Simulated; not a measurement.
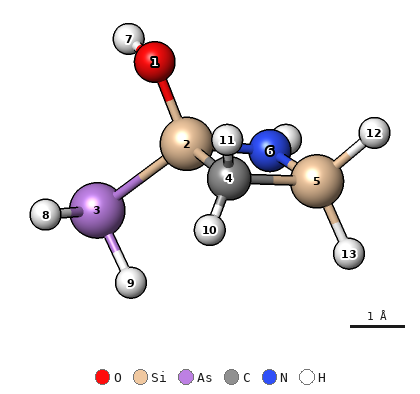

Fig. 1: The input geometry (ball-and-stick view, seen at a tilt; atoms are numbered from 1 in the order of the input).

# CH₈AsNOSi₂: nudged elastic band

The run: nudged elastic band of CH₈AsNOSi₂. Method and program: RHF/def2-SVP.

One setting was made poor on purpose. It belongs to a series of runs on one base structure; here: band between the two ends. Figures and captions count atoms from 1; the log counts them from 0 in places.

## Input file
```yaml
crystal:
  periodic: [false, false, false]
  atoms:
    - { symbol: O, position_ang: [-1.968947, -0.133603, 1.145397] }
    - { symbol: Si, position_ang: [-0.729132, -0.076225, 0.055347] }
    - { symbol: As, position_ang: [-1.578658, -0.947146, -1.991484] }
    - { symbol: C, position_ang: [0.879544, -0.712241, 0.812205] }
    - { symbol: Si, position_ang: [1.573242, 1.037195, 0.536453] }
    - { symbol: "N", position_ang: [0.032238, 1.46738, -0.166211] }
    - { symbol: H, position_ang: [-2.851668, 0.087288, 0.895157] }
    - { symbol: H, position_ang: [-1.66065, -2.38064, -1.526309] }
    - { symbol: H, position_ang: [-0.232037, -1.088817, -2.655458] }
    - { symbol: H, position_ang: [1.386739, -1.505628, 0.261505] }
    - { symbol: H, position_ang: [0.774829, -1.017917, 1.854908] }
    - { symbol: H, position_ang: [1.939312, 1.791312, 1.758814] }
    - { symbol: H, position_ang: [2.721907, 1.122697, -0.397154] }
    - { symbol: H, position_ang: [-0.299719, 2.326945, -0.554268] }
basis:
  gaussian: { orbitals: def2-SVP }
hamiltonian:
  xc: hf
neb:
  order_check: false
  images: 2
  f_tol: 0.03
  max_iterations: 60
  climbing: true
  final_atoms:
    - { symbol: O, position_ang: [-1.96217443, 0.00244552, 0.79482719] }
    - { symbol: Si, position_ang: [-0.54563087, -0.10113529, -0.04621034] }
    - { symbol: As, position_ang: [-0.87491765, -1.3033603, -2.08492613] }
    - { symbol: C, position_ang: [0.95710852, -0.66397519, 0.95975888] }
    - { symbol: Si, position_ang: [1.67599494, 1.0681019, 0.63924448] }
    - { symbol: "N", position_ang: [0.2242092, 1.43131039, -0.26344404] }
    - { symbol: H, position_ang: [-2.69767135, -0.53662449, 0.55509074] }
    - { symbol: H, position_ang: [-1.75523758, -2.37704698, -1.48259288] }
    - { symbol: H, position_ang: [-2.03340983, -0.45235543, -2.55548267] }
    - { symbol: H, position_ang: [1.53534805, -1.49364063, 0.54954274] }
    - { symbol: H, position_ang: [0.72564712, -0.87857417, 2.00512558] }
    - { symbol: H, position_ang: [1.89560339, 1.91449674, 1.83573543] }
    - { symbol: H, position_ang: [2.92473542, 1.09435751, -0.15849697] }
    - { symbol: H, position_ang: [-0.08260493, 2.26660043, -0.71927001] }
  initial_path:
    images:
      - { positions_ang: [[-1.968947, -0.133603, 1.145397], [-0.729132, -0.076225, 0.055347], [-1.578658, -0.947146, -1.991484], [0.879544, -0.712241, 0.812205], [1.573242, 1.037195, 0.536453], [0.032238, 1.46738, -0.166211], [-2.851668, 0.087288, 0.895157], [-1.66065, -2.38064, -1.526309], [-0.232037, -1.088817, -2.655458], [1.386739, -1.505628, 0.261505], [0.774829, -1.017917, 1.854908], [1.939312, 1.791312, 1.758814], [2.721907, 1.122697, -0.397154], [-0.299719, 2.326945, -0.554268]] }
      - { positions_ang: [[-1.95519467, -0.24326279, 1.20522702], [-0.71619641, -0.15778996, 0.07726502], [-1.33606333, -1.13675003, -1.96319065], [0.95170809, -0.70090518, 0.82364194], [1.5276847, 1.03271308, 0.56451457], [-0.04912026, 1.48370598, -0.13672837], [-2.76378707, 0.16945809, 0.81051322], [-1.93783761, -2.32756179, -1.31494642], [-0.3014646, -0.45365951, -2.66714329], [1.43878619, -1.45600105, 0.23181486], [0.80220067, -1.00131612, 1.89679599], [1.8013767, 1.75558017, 1.84909274], [2.5955895, 1.14811546, -0.41133999], [-0.07068188, 1.85827365, -0.93661465]] }
      - { positions_ang: [[-1.95293715, -0.19791329, 1.08837042], [-0.65502936, -0.16609339, 0.04341257], [-1.10148322, -1.25548813, -1.99433803], [0.97756293, -0.68481658, 0.87282657], [1.56193567, 1.04301538, 0.5987784], [0.01487014, 1.47168277, -0.16913938], [-2.71245485, -0.03851274, 0.6971578], [-1.96936681, -2.32636412, -1.30037438], [-0.90192221, -0.24150565, -2.63381818], [1.48832254, -1.45200525, 0.32782744], [0.78580671, -0.95486851, 1.94686852], [1.78680716, 1.79664175, 1.87473322], [2.66319897, 1.13866896, -0.33178764], [0.00168947, 1.8381588, -0.99161533]] }
      - { positions_ang: [[-1.96217443, 0.00244552, 0.79482719], [-0.54563087, -0.10113529, -0.04621034], [-0.87491765, -1.3033603, -2.08492613], [0.95710852, -0.66397519, 0.95975888], [1.67599494, 1.0681019, 0.63924448], [0.2242092, 1.43131039, -0.26344404], [-2.69767135, -0.53662449, 0.55509074], [-1.75523758, -2.37704698, -1.48259288], [-2.03340983, -0.45235543, -2.55548267], [1.53534805, -1.49364063, 0.54954274], [0.72564712, -0.87857417, 2.00512558], [1.89560339, 1.91449674, 1.83573543], [2.92473542, 1.09435751, -0.15849697], [-0.08260493, 2.26660043, -0.71927001]] }
```

Launch command:
```bash
dft run input.yaml --threads 2 --pin off --max-ram 3072MiB --backend cpu --events-out ev --progress --plain --runs-dir out
```

## Output
```
Engine: dft, x86_64-unknown-linux-gnu
Functional definition: HF
  exchange = exact_x
  correlation = 0
1576 factors; integrals over basis functions are off by at most 3.6e-4 eV
mean field evaluation 1: about -81177.9251 eV, gradient 4.6e1 eV
mean field evaluation 2: about -81177.9620 eV, gradient 4.6e1 eV
mean field evaluation 4: about -81182.9154 eV, gradient 3.9e0 eV
mean field evaluation 8: about -81182.9797 eV, gradient 2.4e-1 eV
mean field -81182.98002517 eV, -2983.4194881247 hartree, gradient 2.7e-5 eV, S^2 0.000000; 0 other end points of the search recorded, 0 dependent functions left out
the calculation of the forces begins
reference -81182.98002517 eV, -2983.4194881247 hartree; 45, 45 occupied and 105, 105 virtual orbitals, 1576 factors
1576 factors; integrals over basis functions are off by at most 3.9e-4 eV
mean field evaluation 16: about -81181.5858 eV, gradient 2.6e1 eV
mean field -81182.96469973 eV, -2983.4189249253 hartree, gradient 2.3e-5 eV, S^2 0.000000; 0 other end points of the search recorded, 0 dependent functions left out
[... from here on the field's lines of each further geometry are left out, up to the last ...]
NEB iter   1: max|band force component| = 1.054e1 eV/Å  barrier→ = 4.5540 eV  barrier← = 4.5386 eV  Δτ_max = 0.2000 Å  (139 SCF iters)
NEB iter   2: max|band force component| = 4.405e0 eV/Å  barrier→ = 2.2508 eV  barrier← = 2.2355 eV  Δτ_max = 0.2000 Å  (65 SCF iters)
NEB iter   3: max|band force component| = 1.944e0 eV/Å  barrier→ = 0.8788 eV  barrier← = 0.8634 eV  Δτ_max = 0.2000 Å  (62 SCF iters)
NEB iter   4: max|band force component| = 9.484e-1 eV/Å  barrier→ = 0.3958 eV  barrier← = 0.3805 eV  Δτ_max = 0.2000 Å  (62 SCF iters)
NEB iter   5: max|band force component| = 8.392e-1 eV/Å  barrier→ = 0.2899 eV  barrier← = 0.2745 eV  Δτ_max = 0.0724 Å  (63 SCF iters)
NEB iter   6: max|band force component| = 5.800e-1 eV/Å  barrier→ = 0.2406 eV  barrier← = 0.2253 eV  CI = image 1  Δτ_max = 0.1988 Å  (64 SCF iters)
NEB iter   7: max|band force component| = 9.487e-1 eV/Å  barrier→ = 0.2928 eV  barrier← = 0.2775 eV  CI = image 1  Δτ_max = 0.2000 Å  (63 SCF iters)
NEB iter   8: max|band force component| = 1.005e0 eV/Å  barrier→ = 0.4230 eV  barrier← = 0.4077 eV  CI = image 1  Δτ_max = 0.1385 Å  (64 SCF iters)
NEB iter   9: max|band force component| = 9.635e-1 eV/Å  barrier→ = 0.5396 eV  barrier← = 0.5243 eV  CI = image 1  Δτ_max = 0.1997 Å  (66 SCF iters)
NEB iter  10: max|band force component| = 1.074e0 eV/Å  barrier→ = 0.6064 eV  barrier← = 0.5911 eV  CI = image 1  Δτ_max = 0.2000 Å  (65 SCF iters)
NEB iter  11: max|band force component| = 1.122e0 eV/Å  barrier→ = 0.6018 eV  barrier← = 0.5865 eV  CI = image 1  Δτ_max = 0.1990 Å  (65 SCF iters)
NEB iter  12: max|band force component| = 1.238e0 eV/Å  barrier→ = 0.5959 eV  barrier← = 0.5806 eV  CI = image 1  Δτ_max = 0.2000 Å  (65 SCF iters)
NEB iter  13: max|band force component| = 1.143e0 eV/Å  barrier→ = 0.8604 eV  barrier← = 0.8451 eV  CI = image 1  Δτ_max = 0.1999 Å  (65 SCF iters)
NEB iter  14: max|band force component| = 1.185e0 eV/Å  barrier→ = 0.9001 eV  barrier← = 0.8847 eV  CI = image 1  Δτ_max = 0.1973 Å  (64 SCF iters)
NEB iter  15: max|band force component| = 8.240e-1 eV/Å  barrier→ = 1.1486 eV  barrier← = 1.1333 eV  CI = image 1  Δτ_max = 0.0997 Å  (65 SCF iters)
NEB iter  16: max|band force component| = 6.674e-1 eV/Å  barrier→ = 1.2571 eV  barrier← = 1.2418 eV  CI = image 1  Δτ_max = 0.1761 Å  (64 SCF iters)
NEB iter  17: max|band force component| = 7.733e-1 eV/Å  barrier→ = 1.2498 eV  barrier← = 1.2344 eV  CI = image 1  Δτ_max = 0.0912 Å  (66 SCF iters)
NEB iter  18: max|band force component| = 6.357e-1 eV/Å  barrier→ = 1.2541 eV  barrier← = 1.2387 eV  CI = image 1  Δτ_max = 0.1825 Å  (61 SCF iters)
NEB iter  19: max|band force component| = 2.889e-1 eV/Å  barrier→ = 1.2411 eV  barrier← = 1.2258 eV  CI = image 1  Δτ_max = 0.1638 Å  (65 SCF iters)
NEB iter  20: max|band force component| = 1.432e-1 eV/Å  barrier→ = 1.2039 eV  barrier← = 1.1885 eV  CI = image 1  Δτ_max = 0.1990 Å  (64 SCF iters)
NEB iter  21: max|band force component| = 1.480e-1 eV/Å  barrier→ = 1.1685 eV  barrier← = 1.1531 eV  CI = image 1  Δτ_max = 0.1003 Å  (62 SCF iters)
NEB iter  22: max|band force component| = 2.443e-1 eV/Å  barrier→ = 1.1541 eV  barrier← = 1.1388 eV  CI = image 1  Δτ_max = 0.0500 Å  (66 SCF iters)
NEB iter  23: max|band force component| = 1.549e-1 eV/Å  barrier→ = 1.1466 eV  barrier← = 1.1313 eV  CI = image 1  Δτ_max = 0.0501 Å  (67 SCF iters)
NEB iter  24: max|band force component| = 1.331e-1 eV/Å  barrier→ = 1.1390 eV  barrier← = 1.1237 eV  CI = image 1  Δτ_max = 0.0500 Å  (66 SCF iters)
NEB iter  25: max|band force component| = 1.257e-1 eV/Å  barrier→ = 1.1318 eV  barrier← = 1.1165 eV  CI = image 1  Δτ_max = 0.0998 Å  (66 SCF iters)
NEB iter  26: max|band force component| = 1.113e-1 eV/Å  barrier→ = 1.1191 eV  barrier← = 1.1038 eV  CI = image 1  Δτ_max = 0.1984 Å  (66 SCF iters)
NEB iter  27: max|band force component| = 1.726e-1 eV/Å  barrier→ = 1.1020 eV  barrier← = 1.0866 eV  CI = image 1  Δτ_max = 0.0996 Å  (64 SCF iters)
NEB iter  28: max|band force component| = 9.435e-2 eV/Å  barrier→ = 1.0969 eV  barrier← = 1.0816 eV  CI = image 1  Δτ_max = 0.0612 Å  (66 SCF iters)
NEB iter  29: max|band force component| = 1.154e-1 eV/Å  barrier→ = 1.0951 eV  barrier← = 1.0797 eV  CI = image 1  Δτ_max = 0.0304 Å  (65 SCF iters)
NEB iter  30: max|band force component| = 1.460e-1 eV/Å  barrier→ = 1.0944 eV  barrier← = 1.0791 eV  CI = image 1  Δτ_max = 0.0153 Å  (66 SCF iters)
the calculation of the forces begins
reference -81182.94150747 eV, -2983.4180726253 hartree; 45, 45 occupied and 105, 105 virtual orbitals, 1576 factors
1576 factors; integrals over basis functions are off by at most 3.9e-4 eV
mean field -81181.88598512 eV, -2983.3792828945 hartree, gradient 2.2e-5 eV, S^2 0.000000; 1 other end points of the search recorded, 0 dependent functions left out
the calculation of the forces begins
reference -81181.88598512 eV, -2983.3792828945 hartree; 45, 45 occupied and 105, 105 virtual orbitals, 1576 factors
NEB iter  31: max|band force component| = 2.439e-2 eV/Å  barrier→ = 1.0940 eV  barrier← = 1.0787 eV  CI = image 1  Δτ_max = 0.0000 Å  (132 SCF iters)
```

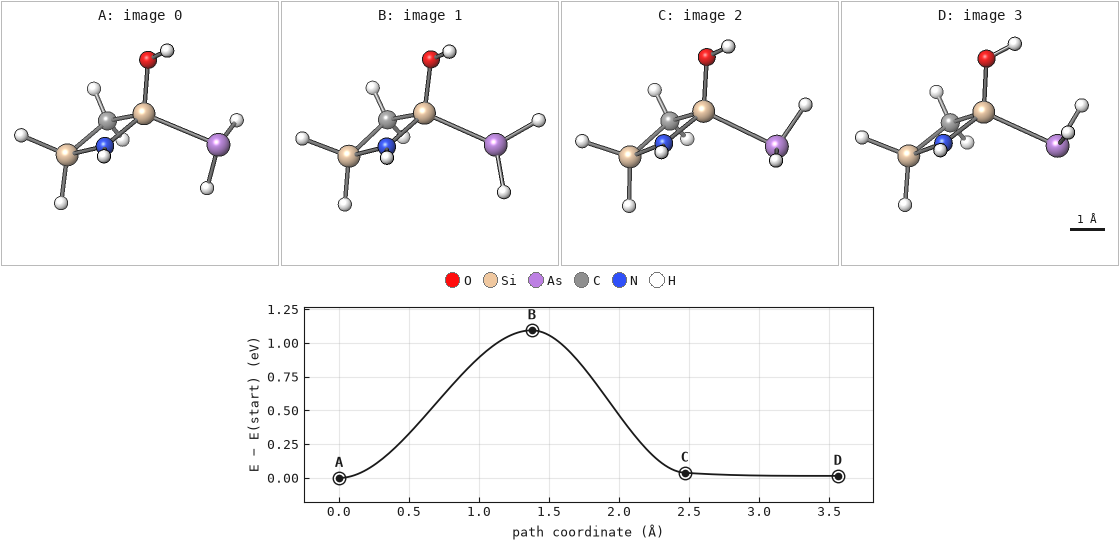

Fig. 2: Images of the last band (counted from 0; ball-and-stick, seen at a tilt) above the energy along the path; the line is a cubic interpolation that uses the forces. The highest image is number 1, 1.094 eV above the start and 1.079 eV above the end (the climbing image); the end lies 0.015 eV above the start. The path is 3.56 Å long. The band converged in 31 iterations.

```
Total energy: -81181.88598512 eV, -2983.3792828945 hartree
Atom 0 at    -1.914911    -0.274816     1.140054 Å, force     0.002371     0.022657    -0.007168 eV/Å
Atom 1 at    -0.610953    -0.167454     0.145187 Å, force     0.014094    -0.023592     0.005488 eV/Å
Atom 2 at    -1.247579    -1.166863    -1.825192 Å, force     0.000332     0.010960    -0.004475 eV/Å
Atom 3 at     0.971891    -0.661164     1.042869 Å, force    -0.016196     0.002802     0.007100 eV/Å
Atom 4 at     1.633793     1.062777     0.593423 Å, force     0.001716    -0.003109     0.002956 eV/Å
Atom 5 at     0.100941     1.364241    -0.200881 Å, force    -0.010457    -0.000732    -0.009862 eV/Å
Atom 6 at    -2.771432    -0.071215     0.796945 Å, force    -0.001909    -0.007188     0.013622 eV/Å
Atom 7 at    -2.255805    -2.234947    -1.953012 Å, force     0.005869     0.002426     0.001784 eV/Å
Atom 8 at    -0.751107    -0.740475    -3.145125 Å, force    -0.001150    -0.005450    -0.003163 eV/Å
Atom 9 at     1.515883    -1.502814     0.614410 Å, force     0.004032     0.002115    -0.005535 eV/Å
Atom 10 at     0.824788    -0.838785     2.110137 Å, force     0.000724    -0.002854    -0.005553 eV/Å
Atom 11 at     1.931182     1.963085     1.731623 Å, force    -0.001544     0.002166     0.000121 eV/Å
Atom 12 at     2.804599     1.084542    -0.314322 Å, force     0.000070    -0.000334     0.002448 eV/Å
Atom 13 at    -0.244287     2.154489    -0.707211 Å, force     0.002048     0.000132     0.002236 eV/Å
Dipole moment:    -0.128696     0.217949    -0.148355 e Å
this run last wrote the band of iteration 31 to [file]
```

## The last band as extended XYZ (Å, eV, eV/Å)
```
14
Properties=species:S:1:pos:R:3:forces:R:3 image=0 energy=-81182.98002
O    -1.9689   -0.1336    1.1454    0.0055  -0.0009  -0.0015
Si   -0.7291   -0.0762    0.0553   -0.0032  -0.0006  -0.0018
As   -1.5787   -0.9471   -1.9915    0.0022   0.0006   0.0005
C     0.8795   -0.7122    0.8122   -0.0019   0.0006   0.0026
Si    1.5732    1.0372    0.5365    0.0001   0.0016  -0.0009
N     0.0322    1.4674   -0.1662    0.0001  -0.0017   0.0005
H    -2.8517    0.0873    0.8952   -0.0018   0.0004  -0.0003
H    -1.6606   -2.3806   -1.5263    0.0000   0.0002   0.0002
H    -0.2320   -1.0888   -2.6555   -0.0020   0.0001   0.0007
H     1.3867   -1.5056    0.2615   -0.0003  -0.0001   0.0001
H     0.7748   -1.0179    1.8549    0.0007  -0.0003  -0.0007
H     1.9393    1.7913    1.7588    0.0001  -0.0003   0.0002
H     2.7219    1.1227   -0.3972    0.0006   0.0000   0.0002
H    -0.2997    2.3269   -0.5543   -0.0001   0.0005   0.0000
14
Properties=species:S:1:pos:R:3:forces:R:3 image=1 energy=-81181.88599
O    -1.9149   -0.2748    1.1401    0.0024   0.0227  -0.0072
Si   -0.6110   -0.1675    0.1452    0.0141  -0.0236   0.0055
As   -1.2476   -1.1669   -1.8252    0.0003   0.0110  -0.0045
C     0.9719   -0.6612    1.0429   -0.0162   0.0028   0.0071
Si    1.6338    1.0628    0.5934    0.0017  -0.0031   0.0030
N     0.1009    1.3642   -0.2009   -0.0105  -0.0007  -0.0099
H    -2.7714   -0.0712    0.7969   -0.0019  -0.0072   0.0136
H    -2.2558   -2.2349   -1.9530    0.0059   0.0024   0.0018
H    -0.7511   -0.7405   -3.1451   -0.0011  -0.0054  -0.0032
H     1.5159   -1.5028    0.6144    0.0040   0.0021  -0.0055
H     0.8248   -0.8388    2.1101    0.0007  -0.0029  -0.0056
H     1.9312    1.9631    1.7316   -0.0015   0.0022   0.0001
H     2.8046    1.0845   -0.3143    0.0001  -0.0003   0.0024
H    -0.2443    2.1545   -0.7072    0.0020   0.0001   0.0022
14
Properties=species:S:1:pos:R:3:forces:R:3 image=2 energy=-81182.94151
O    -1.9191   -0.2504    0.9958    0.0101  -0.0021  -0.0264
Si   -0.5620   -0.2195    0.0583   -0.0055  -0.0101  -0.0036
As   -0.8623   -1.4520   -1.9711    0.0454  -0.0447  -0.0205
C     0.9911   -0.6801    1.0292   -0.0023   0.0093   0.0094
Si    1.6507    1.0467    0.5840   -0.0067  -0.0005  -0.0065
N     0.1356    1.3402   -0.2380    0.0141  -0.0109  -0.0158
H    -2.7791   -0.2533    0.6083   -0.0020  -0.0100  -0.0101
H    -2.2154   -2.0518   -1.6722   -0.0072   0.0295   0.0356
H    -1.3953   -0.2989   -2.7843   -0.0536   0.0433   0.0235
H     1.5672   -1.5232    0.6458    0.0045  -0.0010   0.0046
H     0.8030   -0.8351    2.0935   -0.0040  -0.0044   0.0014
H     1.9386    1.9553    1.7187   -0.0066   0.0007   0.0025
H     2.8371    1.0532   -0.3051    0.0110   0.0083   0.0176
H    -0.2032    2.1395   -0.7338    0.0028  -0.0073  -0.0117
14
Properties=species:S:1:pos:R:3:forces:R:3 image=3 energy=-81182.96470
O    -1.9622    0.0024    0.7948    0.0204   0.0070  -0.0037
Si   -0.5456   -0.1011   -0.0462    0.0011  -0.0025  -0.0053
As   -0.8749   -1.3034   -2.0849   -0.0014  -0.0022   0.0001
C     0.9571   -0.6640    0.9598   -0.0024   0.0057   0.0072
Si    1.6760    1.0681    0.6392    0.0017  -0.0083  -0.0047
N     0.2242    1.4313   -0.2634   -0.0038   0.0034   0.0037
H    -2.6977   -0.5366    0.5551   -0.0161  -0.0075   0.0010
H    -1.7552   -2.3770   -1.4826    0.0007   0.0029  -0.0013
H    -2.0334   -0.4524   -2.5555   -0.0001  -0.0008   0.0027
H     1.5353   -1.4936    0.5495   -0.0021   0.0008  -0.0003
H     0.7256   -0.8786    2.0051    0.0012  -0.0008  -0.0024
H     1.8956    1.9145    1.8357   -0.0017   0.0018   0.0026
H     2.9247    1.0944   -0.1585    0.0024   0.0019   0.0000
H    -0.0826    2.2666   -0.7193    0.0001  -0.0013   0.0005
```

## Summary

```csv
quantity,value
outcome,converged
"barrier, forward",1.094 eV
"barrier, backward",1.079 eV
hardware,"2 threads of Intel Xeon (Sapphire Rapids), 16 GiB of memory available, shared host"
wall time,2.9 min (CPU time 5.6 min)
peak memory,0.49 GiB
```

## Remarks

A deliberately poor setting: few images. The order of the saddle point was not checked.
